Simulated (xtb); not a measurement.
Run report: CH4ClInOS, geometry relaxation (part 2 of 2)

Continued. System: CH4ClInOS. Method: GFN2-xTB (xtb 6.7.1 later snapshot). The geometry comes from this level: GFN2-xTB.

Geometry of the input (Å):
```
C  0.9764  1.0631  0.7863
O  0.2247  -0.1091  0.6151
In -0.8391  -0.5621  -1.0305
S  -1.7669  -2.7639  -0.7199
Cl -0.9692  1.0530  -2.6828
H  1.1144  1.1997  1.8632
H  1.9601  0.9780  0.3124
H  0.4681  1.9504  0.3912
H  -1.1685  -2.8091  0.4650
```

Log, continued:
```
 iter      E             dE          RMSdq      gap      omega  full diag
   1    -17.4120756 -0.174121E+02  0.895E-03    2.24       0.0  T
   2    -17.4120756 -0.607833E-07  0.700E-03    2.24       4.8  T
   3    -17.4120756 -0.119936E-07  0.375E-03    2.24       8.9  T
   4    -17.4120756 -0.149383E-08  0.121E-03    2.24      27.6  T
   5    -17.4120756 -0.544027E-10  0.554E-04    2.24      60.2  T
   6    -17.4120756 -0.312198E-09  0.257E-04    2.24     129.6  T
     SCC iter.                  ...        0 min,  0.002 sec
     gradient                   ...        0 min,  0.002 sec
 * total energy  :   -17.3379106 Eh     change       -0.5157753E-07 Eh
   gradient norm :     0.0001515 Eh/α   predicted    -0.9225124E-07 (  78.86%)
   displ. norm   :     0.0032216 α      lambda       -0.1105274E-06
   maximum displ.:     0.0016665 α      in ANC's #7, #2, #3, ...

   *** GEOMETRY OPTIMIZATION CONVERGED AFTER 6 ITERATIONS ***

------------------------------------------------------------------------
 total energy gain   :        -0.0000016 Eh       -0.0010 kcal/mol
 total RMSD          :         0.0069834 a0        0.0037 Å
 total power (kW/mol):        -0.0006894 (step)   -0.1321 (real)
------------------------------------------------------------------------

 ANCopt (total)                0 d,  0 h,  0 min,  0.031 sec
 optimizer setup                ...        0 min,  0.000 sec (  0.257%)
 model hessian                  ...        0 min,  0.000 sec (  0.524%)
 ANC generation                 ...        0 min,  0.000 sec (  0.342%)
 coordinate transformation      ...        0 min,  0.000 sec (  0.102%)
 single point calculation       ...        0 min,  0.030 sec ( 95.785%)
 optimization log               ...        0 min,  0.000 sec (  1.178%)
 hessian update                 ...        0 min,  0.000 sec (  0.087%)
 rational function              ...        0 min,  0.000 sec (  1.133%)

================
 final structure:
================
$coord
        1.84458994060026        2.00677360517799        1.48610238258389      c
        0.42960581245393       -0.21119515943089        1.15704305865436      o
       -1.58828085703902       -1.06216086141396       -1.94840944682980      in
       -3.34361984408828       -5.22074924268230       -1.35577113332218      s
       -1.83217381281822        1.98841366328849       -5.06963756963687      cl
        2.09988733710342        2.26451549452071        3.52246466767365      h
        3.70523399160592        1.84968855978188        0.59460875815414      h
        0.88393917234188        3.68206005413375        0.73710669368661      h
       -2.19920063742090       -5.29736501063766        0.87649258903620      h
$end

 Bond Distances (Angstroems)
 ---------------------------
C1-O2=1.4031         C1-H6=1.0946         C1-H7=1.0950         C1-H8=1.0961         O2-C1=1.4031         O2-In3=2.0109
In3-O2=2.0109        In3-S4=2.4091        In3-Cl5=2.3131       S4-In3=2.4091        S4-H9=1.3281         Cl5-In3=2.3131
H6-C1=1.0946         H7-C1=1.0950         H8-C1=1.0961         H9-S4=1.3281
 C  H  Rav=1.0952 sigma=0.0007  Rmin=1.0946  Rmax=1.0961     3
 O  C  Rav=1.4031 sigma=0.0000  Rmin=1.4031  Rmax=1.4031     1
 S  H  Rav=1.3281 sigma=0.0000  Rmin=1.3281  Rmax=1.3281     1
 In O  Rav=2.0109 sigma=0.0000  Rmin=2.0109  Rmax=2.0109     1
 In S  Rav=2.4091 sigma=0.0000  Rmin=2.4091  Rmax=2.4091     1
 In Cl Rav=2.3131 sigma=0.0000  Rmin=2.3131  Rmax=2.3131     1

 selected bond angles (degree)
 --------------------
H6-C1-O2=107.00                H7-C1-O2=111.28                H7-C1-H6=108.82                H8-C1-O2=112.59
H8-C1-H6=108.21                H8-C1-H7=108.82                In3-O2-C1=124.90               S4-In3-O2=107.63
Cl5-In3-O2=117.19              Cl5-In3-S4=135.15              H9-S4-In3= 88.16

 selected dihedral angles (degree)
 ---------------------------------
In3-O2-C1-H6=158.70           In3-O2-C1-H7=277.46           In3-O2-C1-H8= 39.95           S4-In3-O2-C1=176.84
Cl5-In3-O2-C1=355.04          H9-S4-In3-O2=359.35           H9-S4-In3-Cl5=181.63
           -------------------------------------------------
          |                Final Singlepoint                |
           -------------------------------------------------

          ...................................................
          :                      SETUP                      :
          :.................................................:
          :  # basis functions                  42          :
          :  # atomic orbitals                  39          :
          :  # shells                           17          :
          :  # electrons                        30          :
          :  max. iterations                   250          :
          :  Hamiltonian                  GFN2-xTB          :
          :  restarted?                      false          :
          :  GBSA solvation                  false          :
          :  PC potential                    false          :
          :  electronic temp.          300.0000000     K    :
          :  accuracy                    1.0000000          :
          :  -> integral cutoff          0.2500000E+02      :
          :  -> integral neglect         0.1000000E-07      :
          :  -> SCF convergence          0.1000000E-05 Eh   :
          :  -> wf. convergence          0.1000000E-03 e    :
          :  Broyden damping             0.4000000          :
          :  net charge                          0          :
          :  unpaired electrons                  0          :
          ...................................................

 iter      E             dE          RMSdq      gap      omega  full diag
   1    -17.4120757 -0.174121E+02  0.126E-04    2.24       0.0  T
   2    -17.4120757 -0.161187E-10  0.102E-04    2.24     327.7  T
   3    -17.4120757 -0.115747E-10  0.802E-05    2.24     415.8  T

   *** convergence criteria satisfied after 3 iterations ***

         #    Occupation            Energy/Eh            Energy/eV
      -------------------------------------------------------------
         1        2.0000           -1.0608600             -28.8675
       ...           ...                  ...                  ...
         9        2.0000           -0.5054776             -13.7547
        10        2.0000           -0.4504333             -12.2569
        11        2.0000           -0.4485307             -12.2051
        12        2.0000           -0.4453851             -12.1195
        13        2.0000           -0.4240206             -11.5382
        14        2.0000           -0.4226700             -11.5014
        15        2.0000           -0.4102635             -11.1638 (HOMO)
        16                         -0.3280175              -8.9258 (LUMO)
        17                         -0.1705518              -4.6410
        18                         -0.1593417              -4.3359
        19                         -0.0728707              -1.9829
        20                         -0.0344648              -0.9378
       ...                                ...                  ...
        39                          1.0302388              28.0342
      -------------------------------------------------------------
                  HL-Gap            0.0822461 Eh            2.2380 eV
             Fermi-level           -0.3691405 Eh          -10.0448 eV

 SCC (total)                   0 d,  0 h,  0 min,  0.004 sec
 SCC setup                      ...        0 min,  0.000 sec (  1.172%)
 Dispersion                     ...        0 min,  0.000 sec (  0.501%)
 classical contributions        ...        0 min,  0.000 sec (  0.175%)
 integral evaluation            ...        0 min,  0.001 sec ( 22.285%)
 iterations                     ...        0 min,  0.001 sec ( 32.587%)
 molecular gradient             ...        0 min,  0.002 sec ( 40.631%)
 printout                       ...        0 min,  0.000 sec (  2.355%)

         :::::::::::::::::::::::::::::::::::::::::::::::::::::
         ::                     SUMMARY                     ::
         :::::::::::::::::::::::::::::::::::::::::::::::::::::
         :: total energy             -17.337910557114 Eh    ::
         :: gradient norm              0.000151027712 Eh/a0 ::
         :: HOMO-LUMO gap              2.238029105943 eV    ::
         ::.................................................::
         :: SCC energy               -17.412061373306 Eh    ::
         :: -> isotropic ES            0.042559229194 Eh    ::
         :: -> anisotropic ES         -0.000150689454 Eh    ::
         :: -> anisotropic XC          0.003080073083 Eh    ::
         :: -> dispersion             -0.005875343555 Eh    ::
         :: repulsion energy           0.074150816193 Eh    ::
         :: add. restraining           0.000000000000 Eh    ::
         :: total charge              -0.000000000000 e     ::
         :::::::::::::::::::::::::::::::::::::::::::::::::::::

           -------------------------------------------------
          |                Property Printout                |
           -------------------------------------------------

    * Orbital Energies and Occupations

         #    Occupation            Energy/Eh            Energy/eV
      -------------------------------------------------------------
         1        2.0000           -1.0608600             -28.8675
       ...           ...                  ...                  ...
         3        2.0000           -0.6833280             -18.5943
         4        2.0000           -0.6228690             -16.9491
         5        2.0000           -0.5765599             -15.6890
         6        2.0000           -0.5299722             -14.4213
         7        2.0000           -0.5283346             -14.3767
         8        2.0000           -0.5183698             -14.1056
         9        2.0000           -0.5054776             -13.7547
        10        2.0000           -0.4504333             -12.2569
        11        2.0000           -0.4485307             -12.2051
        12        2.0000           -0.4453851             -12.1195
        13        2.0000           -0.4240206             -11.5382
        14        2.0000           -0.4226700             -11.5014
        15        2.0000           -0.4102635             -11.1638 (HOMO)
        16                         -0.3280175              -8.9258 (LUMO)
        17                         -0.1705518              -4.6410
        18                         -0.1593417              -4.3359
        19                         -0.0728707              -1.9829
        20                         -0.0344648              -0.9378
        21                         -0.0305238              -0.8306
        22                         -0.0183317              -0.4988
        23                         -0.0011445              -0.0311
        24                          0.0013664               0.0372
        25                          0.0121361               0.3302
        26                          0.0149308               0.4063
       ...                                ...                  ...
        39                          1.0302388              28.0342
      -------------------------------------------------------------
                  HL-Gap            0.0822461 Eh            2.2380 eV
             Fermi-level           -0.3691405 Eh          -10.0448 eV

     #   Z          covCN         q      C6AA      α(0)
     1   6          3.706     0.055    19.789     6.359
     2   8          1.597    -0.393    20.748     6.147
     3  49          2.477     0.295   275.678    31.808
     4  16          1.781    -0.189   149.033    20.548
     5  17          0.787    -0.124   102.894    15.517
     6   1          0.924     0.057     2.236     2.338
     7   1          0.924     0.039     2.463     2.455
     8   1          0.924     0.046     2.369     2.407
     9   1          0.925     0.214     1.030     1.587

 Mol. C6AA /au·bohr⁶  :       2838.769862
 Mol. C8AA /au·bohr⁸  :     171931.981756
 Mol. α(0) /au        :         89.167058

Wiberg/Mayer (AO) data.
largest (>0.10) Wiberg bond orders for each atom

 ---------------------------------------------------------------------------
     #   Z sym  total        # sym  WBO       # sym  WBO       # sym  WBO
 ---------------------------------------------------------------------------
     1   6      3.960 --     2      1.006     7      0.974     8      0.960
                             6      0.959
     2   8      2.221 --     1      1.006     3      0.872     4      0.174
                             5      0.139
     3  49      2.948 --     5      1.030     4      0.921     2      0.872
     4  16      2.241 --     3      0.921     9      0.909     5      0.223
                             2      0.174
     5  17      1.408 --     3      1.030     4      0.223     2      0.139
     6   1      0.983 --     1      0.959
     7   1      0.998 --     1      0.974
     8   1      0.993 --     1      0.960
     9   1      0.954 --     4      0.909
 ---------------------------------------------------------------------------

Topologies differ in total number of bonds
Writing topology from bond orders to xtbtopo.mol

molecular dipole:
                 x           y           z       tot (Debye)
 q only:        0.157      -0.146       0.385
   full:        0.338       0.242       0.337       1.360
molecular quadrupole (traceless):
                xx          xy          yy          xz          yz          zz
 q only:        0.168       1.622       2.830      -1.527       0.628      -2.998
  q+dip:        0.352      -1.828       0.065      -2.183      -0.957      -0.418
   full:        1.762      -2.033      -0.726      -2.602       0.745      -1.036

           -------------------------------------------------
          |                Geometry Summary                 |
           -------------------------------------------------

      molecular mass/u    :      214.3777154
   center of mass at/Å    :       -0.7923129      -0.4828746      -0.9991761
  moments of inertia/u·Å² :        0.2406078E+03   0.3555277E+03   0.5928507E+03
rotational constants/cm⁻¹ :        0.7006270E-01   0.4741581E-01   0.2843487E-01

 * 7 selected distances

     #   Z          #   Z                                           value/Å
     1   6          2   8                                         1.4030530
     3  49          4  16                                         2.4091397 (max)
     3  49          5  17                                         2.3131496
     1   6          6   1                                         1.0945631 (min)
     1   6          7   1                                         1.0949537
     1   6          8   1                                         1.0961034
     4  16          9   1                                         1.3280733

 * 5 distinct bonds (by element types)

   Z      Z             #   av. dist./Å        max./Å        min./Å
   1 H    6 C           3     1.0952067     1.0961034     1.0945631
   6 C    8 O           1     1.4030530     1.4030530     1.4030530
   1 H   16 S           1     1.3280733     1.3280733     1.3280733
  16 S   49 In          1     2.4091397     2.4091397     2.4091397
  17 Cl  49 In          1     2.3131496     2.3131496     2.3131496

optimized geometry written to: xtbopt.tmol

           -------------------------------------------------
          | TOTAL ENERGY              -17.337910557114 Eh   |
          | GRADIENT NORM               0.000151027712 Eh/α |
          | HOMO-LUMO GAP               2.238029105943 eV   |
           -------------------------------------------------

------------------------------------------------------------------------
------------------------------------------------------------------------
 total:
 *  cpu-time:     0 d,  0 h,  0 min,  0.052 sec
 * ratio c/w:     1.000 speedup
 SCF:
 *  cpu-time:     0 d,  0 h,  0 min,  0.008 sec
 * ratio c/w:     1.000 speedup
 ANC optimizer:
 *  cpu-time:     0 d,  0 h,  0 min,  0.036 sec
 * ratio c/w:     1.000 speedup
```

Standard error:
```
normal termination of xtb
```

Trajectory as extended XYZ (Å, eV, eV/Å), 6 frames, from step=0 to step=5:
```
9
Properties=species:S:1:pos:R:3 step=0 energy=-471.78854
C     0.9764    1.0631    0.7863
O     0.2247   -0.1091    0.6151
In   -0.8391   -0.5621   -1.0305
S    -1.7669   -2.7639   -0.7199
Cl   -0.9692    1.0530   -2.6828
H     1.1144    1.1997    1.8632
H     1.9601    0.9780    0.3124
H     0.4681    1.9504    0.3912
H    -1.1685   -2.8091    0.4650
9
Properties=species:S:1:pos:R:3 step=1 energy=-471.78845
C     0.9765    1.0631    0.7867
O     0.2263   -0.1101    0.6153
In   -0.8405   -0.5646   -1.0276
S    -1.7707   -2.7667   -0.7214
Cl   -0.9688    1.0494   -2.6806
H     1.1142    1.2000    1.8639
H     1.9599    0.9789    0.3126
H     0.4680    1.9498    0.3908
H    -1.1650   -2.7996    0.4603
9
Properties=species:S:1:pos:R:3 step=2 energy=-471.78857
C     0.9761    1.0626    0.7865
O     0.2262   -0.1107    0.6143
In   -0.8403   -0.5623   -1.0298
S    -1.7685   -2.7632   -0.7194
Cl   -0.9688    1.0513   -2.6823
H     1.1135    1.1992    1.8638
H     1.9598    0.9787    0.3128
H     0.4678    1.9493    0.3907
H    -1.1657   -2.8048    0.4633
9
Properties=species:S:1:pos:R:3 step=3 energy=-471.78857
C     0.9762    1.0624    0.7864
O     0.2266   -0.1110    0.6136
In   -0.8397   -0.5619   -1.0306
S    -1.7692   -2.7637   -0.7181
Cl   -0.9692    1.0528   -2.6834
H     1.1126    1.1989    1.8638
H     1.9603    0.9787    0.3136
H     0.4676    1.9491    0.3907
H    -1.1652   -2.8053    0.4640
9
Properties=species:S:1:pos:R:3 step=4 energy=-471.78858
C     0.9761    1.0622    0.7864
O     0.2269   -0.1113    0.6130
In   -0.8401   -0.5625   -1.0307
S    -1.7694   -2.7631   -0.7178
Cl   -0.9692    1.0527   -2.6830
H     1.1120    1.1987    1.8638
H     1.9605    0.9788    0.3140
H     0.4676    1.9488    0.3905
H    -1.1645   -2.8043    0.4638
9
Properties=species:S:1:pos:R:3 step=5 energy=-471.78858
C     0.9761    1.0619    0.7864
O     0.2273   -0.1118    0.6123
In   -0.8405   -0.5621   -1.0311
S    -1.7694   -2.7627   -0.7174
Cl   -0.9695    1.0522   -2.6827
H     1.1112    1.1983    1.8640
H     1.9607    0.9788    0.3146
H     0.4678    1.9485    0.3901
H    -1.1638   -2.8032    0.4638
```

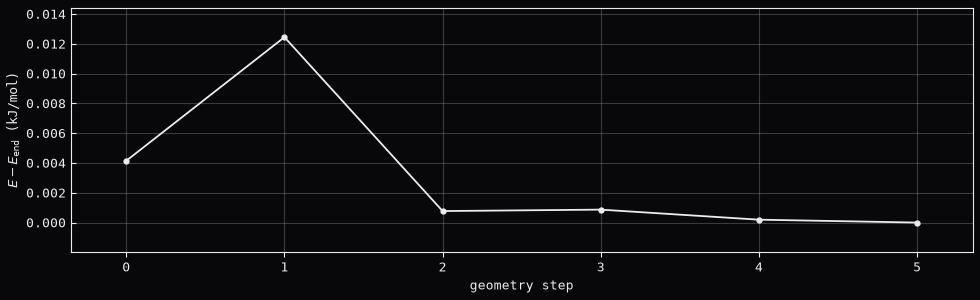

Fig. 1: Progress of the relaxation, step by step (steps are counted from 0). The energy falls by next to nothing (0.0 kJ/mol) in 5 geometry steps. The largest move after the best rigid fit is that of H9, 0.008 Å. Largest moves by element: H 0.008 Å, O 0.005 Å, S 0.004 Å, In 0.001 Å, C 0.001 Å, Cl 0.001 Å. (Atoms are counted from 1 in the order of the input.)

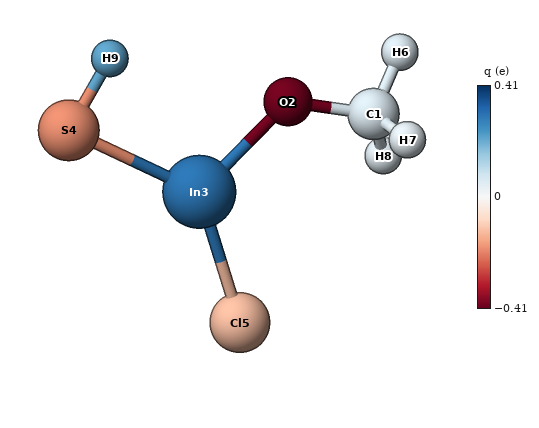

Fig. 2: Mulliken charges, as the colour of each atom (ball-and-stick view, seen at a tilt; atoms are numbered from 1 in the order of the input). By element: C +0.06, O −0.39, In +0.29, S −0.19, Cl −0.12 and H +0.04 to +0.21 e.

Results in brief:

| quantity | value |
| --- | --- |
| outcome | converged |
| electrons treated | 30 |
| total energy | −17.337911 hartree |
| dispersion energy | −0.005875 hartree |
| basis functions | 42 |
| HOMO | −11.16 eV |
| LUMO | −8.93 eV |
| dipole moment | 1.36 D |
| hardware | 1 thread of Arm Neoverse V1, 24 GiB of memory available, shared host |
| peak memory | 0.074 GiB |
